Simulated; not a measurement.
# Ba2SrTi3O9 (perovskite [001] superlattice) (P4mm): the gap up the ladder of methods, part 2 of 2

What gap does each level of theory give for Ba2SrTi3O9 (perovskite [001] superlattice) (P4mm), and in what time?

Density functionals, hybrids and G0W0, plane waves, PAW. Known limits of the many-body steps: finite bands, screening cutoff and k mesh; no spin-orbit coupling in G0W0.

So far. Step 3 (PBEsol+SOC on the 6×6×2 mesh): Over mesh and listed points the gap is 1.850 eV, from k = (0.500, 0.500, 0.500) to k = Γ. The least direct gap found is 2.196 eV, at k = Γ. PBEsol+SOC against PBEsol: 1.850 − 1.851 = −0.001 eV, with the same mesh, set of files (read in its fully relativistic form for the spin-orbit run) and cutoff, and both edges at the same k points.

The structure was built from a prototype and need not be the compound's stable phase.

## (5) G0W0@PBEsol, 6×6×2 mesh, 624 empty bands, screening to 130 eV, PAW set soft_1 files

G0W0 replaces the xc potential by a self-energy built once from the orbitals of the start. Levels are corrected in the window of bands that the input names, at points of the mesh.

This step: G0W0 on PBEsol, plane waves, PAW; PAW set soft_1.

input.yaml

```yaml
crystal:
  lattice:
    - [3.9349802706, 0.0, 0.0]
    - [0.0, 3.9349802706, 0.0]
    - [0.0, 0.0, 11.9786531724]
  atoms:
    - { symbol: Sr, position: [0.0, 0.0, 0.084275811] }
    - { symbol: O, position: [0.5, 0.5, 0.076645523] }
    - { symbol: Ti, position: [0.5, 0.5, 0.2485044074] }
    - { symbol: O, position: [0.5, 0.0, 0.2366435965] }
    - { symbol: O, position: [0.0, 0.5, 0.2366435965] }
    - { symbol: Ba, position: [0.0, 0.0, 0.4133352158] }
    - { symbol: O, position: [0.5, 0.5, 0.40474618] }
    - { symbol: Ti, position: [0.5, 0.5, 0.586817754] }
    - { symbol: O, position: [0.5, 0.0, 0.5765820441] }
    - { symbol: O, position: [0.0, 0.5, 0.5765820441] }
    - { symbol: Ba, position: [0.0, 0.0, 0.751359634] }
    - { symbol: O, position: [0.5, 0.5, 0.7421782604] }
    - { symbol: Ti, position: [0.5, 0.5, 0.9242476745] }
    - { symbol: O, position: [0.5, 0.0, 0.9159179191] }
    - { symbol: O, position: [0.0, 0.5, 0.9159179191] }
kpoints:
  mp_grid: { grid: [6, 6, 2] }
hamiltonian:
  xc: pbesol
  pseudopotentials: { kind: paw, paw: { folder: soft_1 }, xc_functional: pbe }
scf:
  occupations: { method: fixed }
gw:
  n_empty_bands: 624
  ecut_chi: 130.0
  qp_bands: [v4, c4]
  qp_kpoints: band_edges
  screening: { model: contour_deformation }
```

Launch:

```bash
dft run input.yaml --threads 3 --pin off --max-ram 92160MiB --backend cuda --events-out ev --progress --plain --runs-dir out --devices 1 --max-vram 13GiB
```

Numbers of over 12 decimals in the logs are rounded to 6 here.

Log:

```text
GPUs: using 1 of 1 available (devices: 1).
[...]
GPU FFT provider: cuFFT
GPU libraries: cuBLAS 13.8.2, cuFFT 12.4.0, cuSOLVER 12.3.4
Crystal: 15 atoms, lattice volume = 185.478 Å³
Basis set: ecut = 420 eV, 3633 PW (Γ)
Bands: 75, of which v1, the nominal top of the filled ones, is band 60 counted from 1 (59 counted from 0)
Symmetry: 8 space group operations
[...]
k-points: 20 of 72
[...]
0    64     12.4191   -13.1738    -6.0115   -20.4420  0.7414    13.7054    13.6758  root
[...]
19    61     14.1846   -14.6768    -7.1918   -23.1790  0.6929    15.5536    15.4950  root
    19    62     14.1846   -14.6768    -7.1918   -23.1790  0.6929    15.5536    15.4950  root
    19    63     14.1948   -14.7635    -7.1494   -23.2350  0.6939    15.5760    15.5169  root
    19    64     14.1948   -14.7635    -7.1494   -23.2350  0.6939    15.5760    15.5169  root
[key lines of the parts left out:]
SCF converged after 11 iterations
Free energy (F): -27712.531684 eV
Fermi energy:    10.276804 eV
```

The job ended after 3.9 min (1 × NVIDIA H100 80GB HBM3 (shared by 6 runs) with 3 threads of AMD EPYC 7R13 (Zen 3), shared host; peak memory 3.6 GiB; 6.8 min of CPU time).

Numbers from this step:

| Property | Result |
| --- | --- |
| bands summed | 684 |
| RPA ε∞ on this mesh (eigenvalues) | 5.671, 6.180, 6.180 |
| plane waves in the screening matrix | 627 |
| G0W0 gap over the corrected points | 3.495 eV |
| k of the valence top | -0.5, -0.5, -0.5 |
| k of the conduction bottom | 0, 0, 0 |
| starting gap on the mesh | 1.851 eV |
| Z at the valence top | 0.7213 |
| Z at the conduction bottom | 0.7433 |
| least direct G0W0 gap over the corrected points | 3.849 eV |

Over 17 of 20 irreducible mesh points the G0W0 gap is 3.495 eV, from k = (-0.500, -0.500, -0.500) to k = Γ. The PBEsol gap of this run on the mesh is 1.851 eV. The two states that bound the G0W0 gap lie that far apart at the start, so the correction of the gap is 3.495 − 1.851 = +1.644 eV.

## (6) All levels together

Each gap is the least one over the points named; times are wall times on shared hosts, not benchmarks. A G0W0 time includes the run's own self-consistent start. Runs with listed points see these and the mesh alone, so an edge that moves elsewhere is missed. Rows marked * are further runs, not shown as steps, whose inputs differ from the G0W0 step on the same start in the columns given; solver thresholds can differ too. Symmetry makes (0.500, 0.500, 0.500) and (-0.500, -0.500, -0.500) one point.

```tsv
level	mesh	files, cutoff	bands summed, screening	points	gap (eV)	valence top	conduction bottom	least direct gap (eV)	time
PBEsol	6×6×2	soft_1 PAW, 420 eV	-	mesh and path	1.851	(0.500, 0.500, 0.500)	Γ	2.236	18 s
PBEsol+SOC	6×6×2	soft_1 PAW, 420 eV	-	mesh and listed points	1.850	(0.500, 0.500, 0.500)	Γ	2.196	17 s
HSE06	4×4×2	soft_1 PAW, 420 eV	-	mesh and listed points	3.337	(0.500, 0.500, 0.500)	Γ	3.718	60 s
G0W0@PBEsol*	6×6×2	soft_1 PAW, 420 eV	217, 52 eV	17 of 20 irreducible mesh points	3.706	(-0.500, -0.500, -0.500)	Γ	4.017	51 s
G0W0@PBEsol	6×6×2	soft_1 PAW, 420 eV	684, 130 eV	17 of 20 irreducible mesh points	3.495	(-0.500, -0.500, -0.500)	Γ	3.849	3.9 min
```

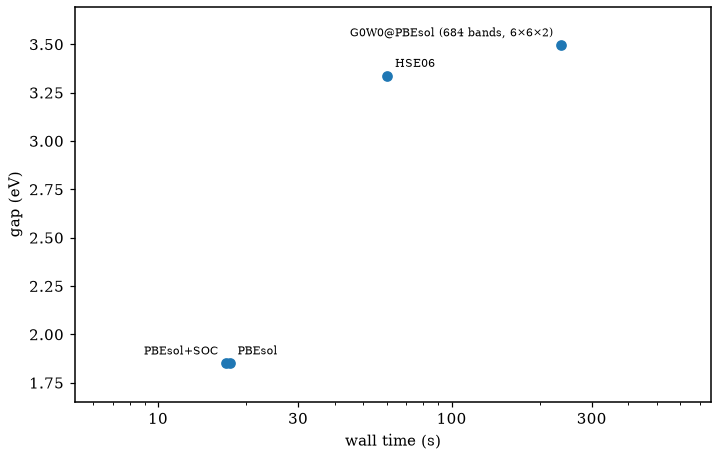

Gap against wall time for the runs shown as steps.

## (7) Results

```json
{
 "PBEsol, over mesh and path": "1.851 eV",
 "PBEsol+SOC, over mesh and listed points": "1.850 eV",
 "HSE06, over mesh and listed points": "3.337 eV",
 "G0W0@PBEsol (684 bands, 6×6×2), over 17 of 20 irreducible mesh points": "3.495 eV",
 "known limits": "finite bands, screening cutoff and k mesh; no spin-orbit coupling in G0W0"
}
```

What this shows: The rows run from 1.850 eV (PBEsol+SOC) to 3.706 eV (G0W0@PBEsol (217 bands, 6×6×2)). They differ in mesh, bands and screening cutoff of G0W0 and the points over which the gap was sought as well as in level, so only pairs that share these are like for like. PBEsol+SOC against PBEsol: 1.850 − 1.851 = −0.001 eV, with the same mesh, set of files (read in its fully relativistic form for the spin-orbit run) and cutoff, and both edges at the same k points. The spin-orbit run sees mesh and listed points alone, so its gap is an upper bound: the coupling can move an edge off these points, the more so as this crystal has no centre of inversion, and the change over the zone, its sign included where it is small, is not known. G0W0@PBEsol (684 bands, 6×6×2) moves the gap of its own start on the mesh by 3.495 − 1.851 = +1.644 eV, between the same two levels. Both edges that PBEsol shows over mesh and path lie at k points where levels were corrected. Levels at other points were not corrected, so a lower G0W0 gap elsewhere in the zone is not ruled out. What spin-orbit coupling does to the G0W0 levels was not computed, so no sum with the G0W0 gap is formed. For G0W0@PBEsol: from 217 bands and 52 eV to 684 bands and 130 eV the gap moves by 3.495 − 3.706 = −0.211 eV; bands and screening cutoff rise together, so their parts are not told apart. Two runs can't test a law of convergence, so the limit is not known. The G0W0 runs are scalar-relativistic. No pair of G0W0 runs that differ in the mesh alone is shown (6×6×2 is a supercell whose nearest images lie 24 Å apart), so the error from the mesh is not known here. G0W0 is shown with one set of atomic data (soft_1 PAW), so the error from the files is not known here.

[Paths, hosts, dates, memory and timing lines, banners, echoed tables and standing remarks are left out of the program output.]

[Logs are printed without paths, hosts, clocks, repeated set-up lines and the standing remarks that a program may print on its own settings, such as how far it seeks lower states.]

[Runs of the session that timed out or met a known fault of the program may be left out.]

[Cells called generated may have been cut or substituted from an entry of the Crystallography Open Database or the Materials Project.]

[Hosts, paths, dates, database ids (printed as entryN), source tags and the programs' standing remarks are cut or masked in the printed files.]

[Where an RPA ε∞ is given, it is that of the G0W0 mesh and is not shown converged in it. Names of k-points follow the symmetry that the program found, which can be lower than the space group named. Band edges on a path are those of the sampled points; other points can move an edge, and change direct to indirect where valleys lie close.]

[Hybrid gaps are those of their k-mesh and are not shown converged in it.]
